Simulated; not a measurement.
# C3H8GaNO: what the fields show

```xyz
14

C    -0.3517    2.1597    2.4377
C    -0.7750    1.5874    1.1777
C     1.2328   -0.9187   -1.4241
Ga   -1.2861    0.2622   -1.8247
N    -1.1070    1.1330    0.1723
O     0.5051    0.0708   -2.0594
H     0.7133    1.9418    2.6021
H    -0.4969    3.2493    2.4197
H    -0.9393    1.7302    3.2614
H    -2.0583   -1.0573   -1.4444
H    -1.8703    1.4936   -2.5950
H     1.5040   -0.6521   -0.3775
H     0.7087   -1.8971   -1.3699
H     2.1867   -1.0969   -1.9566
```

Geometry: PBE0-D3(BJ)/def2-SVP.

All numbers below come from isolated molecule in a Gaussian basis; Kohn-Sham density functional theory, functional PBE0.

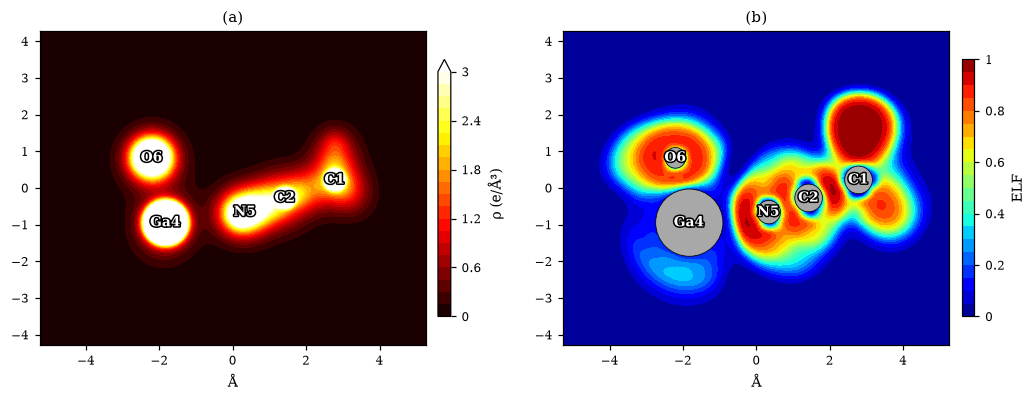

Figure 1. (a) total electron density; (b) ELF on the plane of atoms C2, N5 and Ga4. Grey discs cover the atomic cores in the ELF map.

What do the fields say about this system?

Atoms in the plane: C, Ga, N and O. C–N (1.15 Å): ρ is about 3.5 e/Å³ halfway; the ELF peaks at about 0.85 between the atoms (a short, multiple covalent bond). C–C (1.45 Å): ρ is about 1.8 e/Å³ halfway; the ELF peaks at about 0.95 between the atoms (a covalent bond). Ga–O (1.82 Å): the density is about 0.82 e/Å³ at the midpoint; the ELF peaks at about 0.85 in the valence shell of O, 0.6 Å from its nucleus, and is about 0.20 at the midpoint. Ga–N (2.19 Å): ρ is about 0.36 e/Å³ halfway; the ELF peaks at about 0.95 in the valence shell of N, 0.7 Å from its nucleus, and is about 0.20 at the midpoint. The ELF also peaks beside O6, away from the bonds: lone-pair regions.

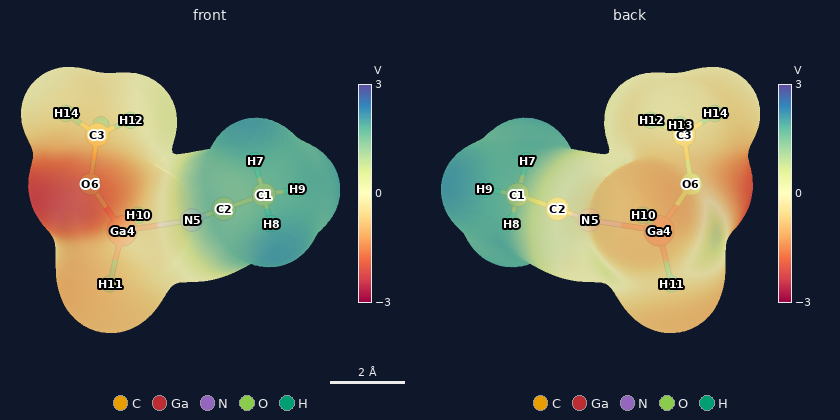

Figure 2. The electrostatic potential painted on the density surface at 0.002 e/bohr³, seen from the front and from behind; the colour scale runs from red (negative) to blue (positive).

Describe the electrostatic potential map.

The most negative region (about −2.3 V) lies over O6, the most positive (about +2.1 V) over H7, H8 and H9. O6 is a likely acceptor of a hydrogen bond.

What dipole moment does the calculation give?

Its dipole moment is 7.69 D.

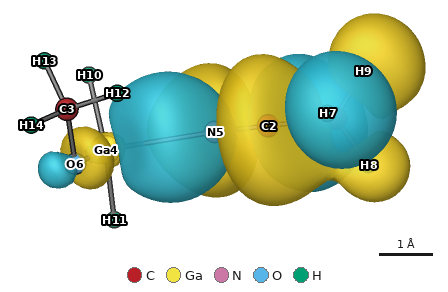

Figure 3. One frontier orbital at ±0.06 Å⁻³ᐟ² (yellow and cyan are the two phases), seen from one side.

Which orbital is it: HOMO or LUMO?

The LUMO, at −0.64 eV. By Hirshfeld shares it lies mainly on C2 (about 35 %), N5 (about 30 %), C1 (about 10 %), H7 (about 10 %) and Ga4 (about 5 %); π-antibonding (π*) across C2–N5.

The run behind this (14 atoms in its input) took 6.6 s on 4 threads of Arm Neoverse V1. The command was `dft run input.yaml --threads 4 --pin off --max-ram 7830MiB --events-out events.jsonl --progress --plain --runs-dir runs`. The host was shared with other jobs. The program was a development build.
